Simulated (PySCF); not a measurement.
# Run report: C3H7FSn, energy and gradient calculation

- system: C3H7FSn
- method: HF/STO-3G, RHF (PySCF 2.14.0)

The geometry comes from this level: PBE0-D4/def2-TZVP. Figures and captions count atoms from 1; the log counts them from 0 in places.

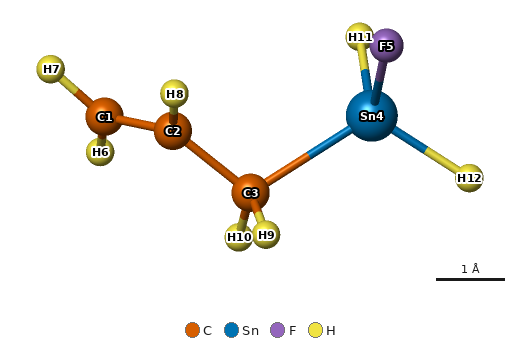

The input geometry (ball-and-stick view, seen at a tilt; atoms are numbered from 1 in the order of the input). Sticks mark near contacts. Bond lengths as drawn: C–C 1.33 to 1.48 Å, C–H 1.08 to 1.09 Å, C–Sn 2.15 Å, F–Sn 1.93 Å and H–Sn 1.70 to 1.71 Å.

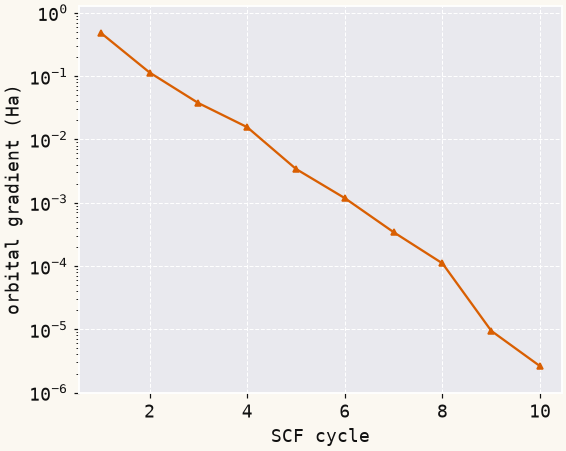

Convergence of the self-consistent field: orbital gradient against the SCF cycle. The residual falls at every step.

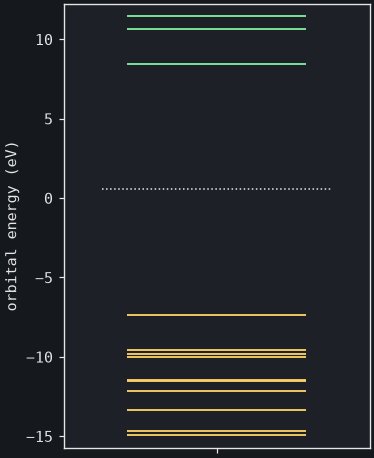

Orbital energies near the frontier; the dotted line parts filled from empty levels, and levels within 0.02 eV of each other stand side by side. Highest filled −7.35 eV, lowest empty 8.45 eV, 15.80 eV apart.

The input and output of the run follow.

### Input file (run.py)
```python
import pyscf.grad
from pyscf import gto

molecule = gto.M(
    atom='''
C     -2.670939    -2.924162     0.693907
C     -0.847164    -1.383468     1.469640
C      1.499120    -0.813716     0.047810
Sn     1.358713     2.962902    -1.440916
F      1.020263     5.018546     1.557512
H     -2.536768    -3.942914    -1.082246
H     -4.358464    -3.222550     1.812625
H     -1.070719    -0.399488     3.260722
H      3.171905    -0.868896     1.257235
H      1.785413    -2.111958    -1.531812
H     -1.293895     3.580275    -3.161512
H      4.087856     4.001306    -2.818149
''',
    max_memory=1860,
    verbose=4,
    unit='bohr',
    basis='sto-3g',
    spin=0,
)

myscf = molecule.RHF()
myscf.conv_tol = 1e-10
myscf.kernel()
if not myscf.converged:
    myscf = myscf.newton().run(myscf.mo_coeff, myscf.mo_occ)

etot = myscf.e_tot
print('E = %.10f Eh' % etot)
grad = myscf.Gradients().kernel()
myscf.analyze()
```

Launched with:
```bash
OMP_NUM_THREADS=1 python run.py
```

### Output
```
PySCF version 2.14.0

[INPUT] num. atoms = 12
[INPUT] num. electrons = 84
[INPUT] charge = 0
[INPUT] spin (= nelec alpha-beta = 2S) = 0
[INPUT] symmetry False subgroup None
[INPUT] Mole.unit = bohr
[INPUT] Symbol           X                Y                Z      unit          X                Y                Z       unit  Magmom
[INPUT]  1 C     -1.413400050557  -1.547399891438   0.367199770898 AA   -2.670939000000  -2.924162000000   0.693907000000 Bohr   0.0
[INPUT]  2 C     -0.448299882712  -0.732099737637   0.777699996256 AA   -0.847164000000  -1.383468000000   1.469640000000 Bohr   0.0
[INPUT]  3 C      0.793300140434  -0.430599963361   0.025299962454 AA    1.499120000000  -0.813716000000   0.047810000000 Bohr   0.0
[INPUT]  4 Sn     0.718999955781   1.567900216589  -0.762499910050 AA    1.358713000000   2.962902000000  -1.440916000000 Bohr   0.0
[INPUT]  5 F      0.539899928745   2.655700175154   0.824199856134 AA    1.020263000000   5.018546000000   1.557512000000 Bohr   0.0
[INPUT]  6 H     -1.342399814991  -2.086500233417  -0.572699919809 AA   -2.536768000000  -3.942914000000  -1.082246000000 Bohr   0.0
[INPUT]  7 H     -2.306399823415  -1.705300021050   0.959199841944 AA   -4.358464000000  -3.222550000000   1.812625000000 Bohr   0.0
[INPUT]  8 H     -0.566600094099  -0.211399945636   1.725499773545 AA   -1.070719000000  -0.399488000000   3.260722000000 Bohr   0.0
[INPUT]  9 H      1.678499841203  -0.459799961860   0.665300110771 AA    3.171905000000  -0.868896000000   1.257235000000 Bohr   0.0
[INPUT] 10 H      0.944799871680  -1.117600044020  -0.810600001814 AA    1.785413000000  -2.111958000000  -1.531812000000 Bohr   0.0
[INPUT] 11 H     -0.684699747323   1.894599938827  -1.673000102450 AA   -1.293895000000   3.580275000000  -3.161512000000 Bohr   0.0
[INPUT] 12 H      2.163200236723   2.117399949117  -1.491300227777 AA    4.087856000000   4.001306000000  -2.818149000000 Bohr   0.0

nuclear repulsion = 464.067665702979
number of shells = 30
number of NR pGTOs = 162
number of NR cGTOs = 54
basis = sto-3g
ecp = {}

******** <class 'pyscf.scf.hf.RHF'> ********
method = RHF
initial guess = minao
damping factor = 0
level_shift factor = 0
DIIS = <class 'pyscf.scf.diis.CDIIS'>
diis_start_cycle = 1
diis_space = 8
diis_damp = 0
SCF conv_tol = 1e-10
SCF conv_tol_grad = None
SCF max_cycles = 50
direct_scf = True
direct_scf_tol = 1e-13
Set gradient conv threshold to 1e-05
Initial guess from minao.
init E= -6160.94601204482
  HOMO = -0.360641260746277  LUMO = -0.16975536208211  gap/eV = 5.19427
cycle= 1 E= -6177.46597890626  delta_E= -16.5  |g|= 0.483  |ddm|= 4.11
  HOMO = -0.167469599565542  LUMO = 0.294852530760018  gap/eV = 12.58043
cycle= 2 E= -6177.58894864844  delta_E= -0.123  |g|= 0.114  |ddm|= 1.08
  HOMO = -0.266596819696678  LUMO = 0.30913311813648  gap/eV = 15.66641
cycle= 3 E= -6177.59516603274  delta_E= -0.00622  |g|= 0.0375  |ddm|= 0.236
  HOMO = -0.270658112935683  LUMO = 0.309347739579952  gap/eV = 15.78276
cycle= 4 E= -6177.59602180121  delta_E= -0.000856  |g|= 0.0156  |ddm|= 0.0861
  HOMO = -0.270803140074539  LUMO = 0.309746806537042  gap/eV = 15.79757
cycle= 5 E= -6177.59614313235  delta_E= -0.000121  |g|= 0.00341  |ddm|= 0.0338
  HOMO = -0.270155349776371  LUMO = 0.310623565196065  gap/eV = 15.80380
cycle= 6 E= -6177.59615213675  delta_E= -9e-06  |g|= 0.00118  |ddm|= 0.00988
  HOMO = -0.270258249365811  LUMO = 0.310611173793098  gap/eV = 15.80626
cycle= 7 E= -6177.59615281914  delta_E= -6.82e-07  |g|= 0.000342  |ddm|= 0.00237
  HOMO = -0.270269530627637  LUMO = 0.310588691814612  gap/eV = 15.80596
cycle= 8 E= -6177.5961528879  delta_E= -6.88e-08  |g|= 0.00011  |ddm|= 0.000761
  HOMO = -0.270271861096348  LUMO = 0.310585385001372  gap/eV = 15.80593
cycle= 9 E= -6177.59615289616  delta_E= -8.26e-09  |g|= 9.44e-06  |ddm|= 0.000342
  HOMO = -0.270270112255945  LUMO = 0.310586637468102  gap/eV = 15.80592
cycle= 10 E= -6177.59615289624  delta_E= -8e-11  |g|= 2.61e-06  |ddm|= 2.74e-05
  HOMO = -0.270270419156809  LUMO = 0.310586269821858  gap/eV = 15.80592
Extra cycle  E= -6177.59615289625  delta_E= -1.82e-11  |g|= 1.37e-06  |ddm|= 6.09e-06
converged SCF energy = -6177.59615289625
E = -6177.5961528963 Eh

******** <class 'pyscf.grad.rhf.Gradients'> for <class 'pyscf.scf.hf.RHF'> ********
unit = Eh/Bohr
--------------- RHF gradients ---------------
         x                y                z
0 C    -0.0188475594    -0.0150911585    -0.0086368678
1 C     0.0377285507     0.0269559172    -0.0043156531
2 C    -0.0282673261    -0.0221417866     0.0284546231
3 Sn     0.0022084371    -0.0276558139    -0.0019373359
4 F    -0.0016168051     0.0095357373     0.0138874345
5 H     0.0016156997    -0.0017754326    -0.0046013751
6 H    -0.0014803613     0.0003791900     0.0030715366
7 H    -0.0004964601     0.0013745954     0.0014369109
8 H     0.0075961811     0.0063529454     0.0018407095
9 H     0.0016472663     0.0007507210    -0.0111712564
10 H    -0.0230233769     0.0082175426    -0.0101428699
11 H     0.0229357541     0.0130975427    -0.0078858563
----------------------------------------------
**** SCF Summaries ****
Total Energy =                       -6177.596152896253443
Nuclear Repulsion Energy =             464.067665702979070
One-electron Energy =                -9468.026818395916052
Two-electron Energy =                 2826.362999796684107
Two-electron Coulomb Energy =         3014.414078666147816
DFT Exchange-Correlation Energy =     -188.051078869463709
HOMO-LUMO gap [eV] =                    15.805915586097589
**** MO energy ****
MO #1   energy= -1029.91358599886  occ= 2
MO #2   energy= -153.544694262481  occ= 2
MO #3   energy= -145.374521509981  occ= 2
MO #4   energy= -145.374205778124  occ= 2
MO #5   energy= -145.374167230176  occ= 2
MO #6   energy= -29.6198605618464  occ= 2
MO #7   energy= -26.602661307501   occ= 2
MO #8   energy= -26.6017725161525  occ= 2
MO #9   energy= -26.6016716065869  occ= 2
MO #10  energy= -25.754289961072   occ= 2
MO #11  energy= -18.2046327953904  occ= 2
MO #12  energy= -18.2045322503581  occ= 2
MO #13  energy= -18.2044936863918  occ= 2
MO #14  energy= -18.2033331622157  occ= 2
MO #15  energy= -18.2032785911991  occ= 2
MO #16  energy= -11.0242701811623  occ= 2
MO #17  energy= -11.0017415468975  occ= 2
MO #18  energy= -10.9958252998166  occ= 2
MO #19  energy= -4.82763806809685  occ= 2
MO #20  energy= -3.58180843096031  occ= 2
MO #21  energy= -3.57910959577182  occ= 2
MO #22  energy= -3.57886054914446  occ= 2
MO #23  energy= -1.35862437283448  occ= 2
MO #24  energy= -1.01144230233672  occ= 2
MO #25  energy= -0.913570906151845 occ= 2
MO #26  energy= -0.90653437731973  occ= 2
MO #27  energy= -0.904147987897949 occ= 2
MO #28  energy= -0.900316294355472 occ= 2
MO #29  energy= -0.900210513049549 occ= 2
MO #30  energy= -0.859115371416393 occ= 2
MO #31  energy= -0.708746650650055 occ= 2
MO #32  energy= -0.594845310710707 occ= 2
MO #33  energy= -0.54946482460442  occ= 2
MO #34  energy= -0.538442301250619 occ= 2
MO #35  energy= -0.489855325121123 occ= 2
MO #36  energy= -0.44757382770255  occ= 2
MO #37  energy= -0.423143271753027 occ= 2
MO #38  energy= -0.42115253765258  occ= 2
MO #39  energy= -0.367564000248229 occ= 2
MO #40  energy= -0.361410815859388 occ= 2
MO #41  energy= -0.353022689878714 occ= 2
MO #42  energy= -0.270270419156809 occ= 2
MO #43  energy= 0.310586269821858  occ= 0
MO #44  energy= 0.390672284654475  occ= 0
MO #45  energy= 0.420261750134382  occ= 0
MO #46  energy= 0.471423393763849  occ= 0
MO #47  energy= 0.494045912244779  occ= 0
MO #48  energy= 0.617085782182678  occ= 0
MO #49  energy= 0.699762865873496  occ= 0
MO #50  energy= 0.707062068091985  occ= 0
MO #51  energy= 0.73880261398119   occ= 0
MO #52  energy= 0.752703173138284  occ= 0
MO #53  energy= 0.957780236959622  occ= 0
MO #54  energy= 1.03912073037279   occ= 0
 ** Mulliken pop on meta-lowdin orthogonal AOs  **
 ** Mulliken pop  **
pop of  0 C 1s            1.99983
pop of  0 C 2s            1.02546
pop of  0 C 2px           1.02728
pop of  0 C 2py           1.03865
pop of  0 C 2pz           1.02318
pop of  1 C 1s            1.99983
pop of  1 C 2s            1.02952
pop of  1 C 2px           1.00142
pop of  1 C 2py           0.99292
pop of  1 C 2pz           0.99534
pop of  2 C 1s            1.99978
pop of  2 C 2s            1.05448
pop of  2 C 2px           0.99901
pop of  2 C 2py           1.13211
pop of  2 C 2pz           1.02749
pop of  3 Sn 1s           2.00000
pop of  3 Sn 2s           1.99998
pop of  3 Sn 3s           1.99982
pop of  3 Sn 4s           1.99974
pop of  3 Sn 5s           1.05892
pop of  3 Sn 2px          2.00000
pop of  3 Sn 2py          2.00000
pop of  3 Sn 2pz          2.00000
pop of  3 Sn 3px          1.99996
pop of  3 Sn 3py          1.99997
pop of  3 Sn 3pz          1.99997
pop of  3 Sn 4px          1.99967
pop of  3 Sn 4py          1.99956
pop of  3 Sn 4pz          1.99955
pop of  3 Sn 5px          0.79937
pop of  3 Sn 5py          0.68771
pop of  3 Sn 5pz          0.66705
pop of  3 Sn 3dxy         2.00000
pop of  3 Sn 3dyz         1.99999
pop of  3 Sn 3dz^2        2.00000
pop of  3 Sn 3dxz         1.99999
pop of  3 Sn 3dx2-y2      1.99999
pop of  3 Sn 4dxy         1.99677
pop of  3 Sn 4dyz         1.99191
pop of  3 Sn 4dz^2        1.99680
pop of  3 Sn 4dxz         1.99101
pop of  3 Sn 4dx2-y2      1.98909
pop of  4 F 1s            1.99997
pop of  4 F 2s            1.91996
pop of  4 F 2px           1.96462
pop of  4 F 2py           1.80322
pop of  4 F 2pz           1.61857
pop of  5 H 1s            0.97198
pop of  6 H 1s            0.96800
pop of  7 H 1s            0.97006
pop of  8 H 1s            0.96994
pop of  9 H 1s            0.97403
pop of  10 H 1s           1.15838
pop of  11 H 1s           1.15819
 ** Mulliken atomic charges  **
charge of    0C =     -0.11440
charge of    1C =     -0.01903
charge of    2C =     -0.21287
charge of    3Sn =      0.82322
charge of    4F =     -0.30633
charge of    5H =      0.02802
charge of    6H =      0.03200
charge of    7H =      0.02994
charge of    8H =      0.03006
charge of    9H =      0.02597
charge of   10H =     -0.15838
charge of   11H =     -0.15819
Dipole moment(X, Y, Z, Debye):  0.66799, -0.51667, -1.59352
```

### Key numbers

- outcome: converged
- total energy: −6177.596153 hartree
- basis functions: 54
- largest force: 2.395 eV/Å
- HOMO: −7.35 eV
- LUMO: 8.45 eV
- dipole moment: 1.80 D
- hardware: 1 thread of Intel Xeon @ 2.70GHz, 189 GiB of memory available, shared host
- wall time: 7.5 s
- peak memory: 0.13 GiB

### Remarks

The record of the run, not the program, notes: no relativistic term for heavy atoms.
